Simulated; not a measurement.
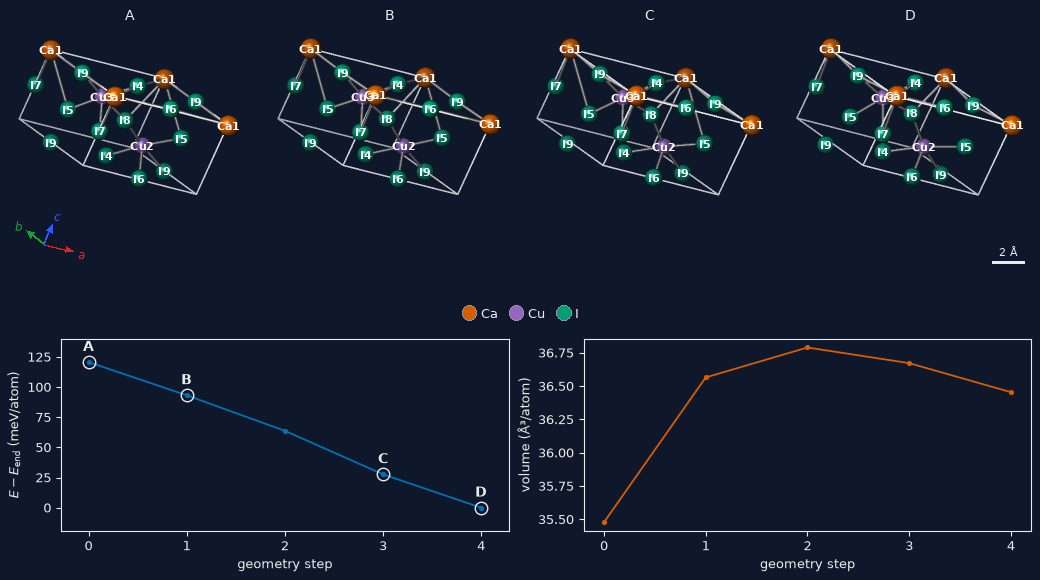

Frames of a relaxation of crystalline CaCu2I6 (a generated structure, set up in P1) (coarse preliminary run), marked on the history of the run. Style: ball-and-stick. Shown: the cell of the calculation, reduced to other axes, from a free direction. Lengths and directions refer to the drawn axes.

Level of theory: DFT PBE, scalar-relativistic, plane waves, PAW.

Input file:
```yaml
crystal:
  lattice:
    - [-0.0082727718, 5.515115468, 5.4510902133]
    - [5.3205380501, 0.0311178517, 5.4116995898]
    - [5.3576105, 5.5127972944, -0.0059545982]
  atoms:
    - { symbol: Ca, position: [-0.0055256372, -0.0094353194, 0.0092157404] }
    - { symbol: Cu, position: [0.7288394955, 0.7718318892, 0.7521109242] }
    - { symbol: Cu, position: [0.2516882566, 0.2577180207, 0.2463669589] }
    - { symbol: I, position: [0.5003271392, 0.0143334825, 0.9968859986] }
    - { symbol: I, position: [0.0233510229, 0.470785579, 0.5119194488] }
    - { symbol: I, position: [-0.0204923445, 0.5157478854, 0.9969993319] }
    - { symbol: I, position: [0.4850600975, -0.0065294029, 0.5083932321] }
    - { symbol: I, position: [0.0321277971, -0.0103084128, 0.4747741651] }
    - { symbol: I, position: [0.504624173, 0.4958562783, 1.0033342001] }
basis:
  ecutwfc: 420
kpoints:
  mp_grid: { grid: [4, 4, 4] }
hamiltonian:
  xc: pbe
scf:
  occupations: { method: gaussian, width: 0.2 }
  lower_state_search: "off"
output:
  forces: true
  stress: true
  eigenvalues: true
relax:
  adjacent_minimum: "off"
  f_tol: 0.025
  max_steps: 60
  cell: { stress_tol: 0.25 }
```

Command:
```bash
dft run input.yaml --threads 1 --pin off --max-ram 2560MiB --backend cpu --events-out ev --progress --plain --runs-dir out
```

> Describe the path.

The run was cut off at its time limit before the relaxation converged, so the last structure is only a point on the way. The energy falls by 121 meV per atom in 4 geometry steps. Largest force component: 0.76 eV/Å at the start, 0.26 eV/Å at the end. The pressure goes from 1.16 to −0.06 GPa. The largest move relative to the cell is that of I8, 0.66 Å roughly along [1 1 1]. Largest moves by element: I 0.66 Å, Ca 0.22 Å, Cu 0.18 Å. The volume changes by +2.8 %, with a 7.589 → 7.698 Å (+1.4 %), b 7.647 → 7.836 Å (+2.5 %), c 7.653 → 7.709 Å (+0.7 %), α 119.5° → 120.2°, β 91.0° → 90.1°, γ 118.8° → 119.8°. Some distances before and after: Ca1–I6 3.884 → 4.570 Å, Ca1–I5 3.945 → 4.558 Å, Ca1–I5 (another image) 3.770 → 3.193 Å, Ca1–I6 (another image) 3.711 → 3.135 Å. Bond angles that change, for instance: Cu2–I6–Cu3 177.8° → 156.8°, Cu2–I8–Cu3 168.4° → 147.4°, Cu2–I4–Cu3 177.0° → 158.8°. The space group stays P1 (No. 1). From step 0 to 1: I8 moves most (0.20 Å), volume +3.1 %, energy −27.5 meV per atom. From step 1 to 3: I8 moves most (0.39 Å), volume +0.3 %, energy −65.5 meV per atom. From step 3 to 4: I5 moves most (0.20 Å), volume −0.6 %, energy −27.7 meV per atom.

Time and hardware: the PBE cell relaxation behind this (9 atoms in its input) was stopped at its time limit after 9.8 min of wall time on one thread of Arm Neoverse V2, with a peak memory of 1 GiB. The host was shared, and the program was a development build.
